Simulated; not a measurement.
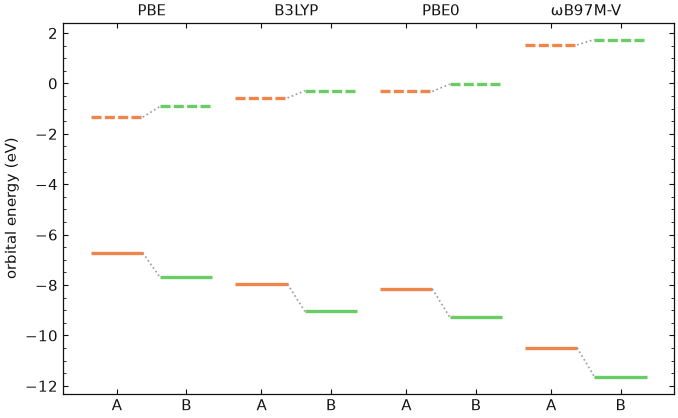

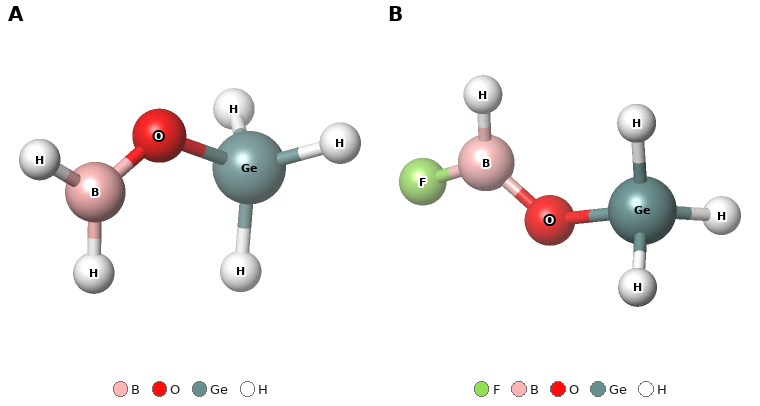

One change: A, BGeH₅O (SMILES B[O][GeH3]), becomes B, BGeH₄OF (SMILES FB[O][GeH3]). H on B is replaced by F. HOMO (solid) and LUMO (dashed) computed in def2-TZVPP at PBE0-D4/def2-TZVP geometries, both minima by their frequencies, gas phase. Empty levels above zero depend strongly on the basis.

> What does the change do to HOMO and LUMO?

PBE: the HOMO falls by 0.97 eV, the LUMO rises by 0.43 eV, and the separation goes from 5.39 to 6.79 eV. B3LYP: the HOMO falls by 1.08 eV, the LUMO rises by 0.29 eV, and the separation goes from 7.39 to 8.76 eV. PBE0: the HOMO falls by 1.12 eV, the LUMO rises by 0.29 eV, and the separation goes from 7.83 to 9.24 eV. ωB97M-V: the HOMO falls by 1.16 eV, the LUMO rises by 0.21 eV, and the separation goes from 12.02 to 13.38 eV.

> Do the functionals agree on the effect?

They agree on the direction for both levels; the HOMO shift lies between −1.16 and −0.97 eV and the LUMO shift between 0.21 and 0.43 eV, while the separations themselves differ by up to 6.6 eV between functionals.

Note: one conformer of each flexible molecule.
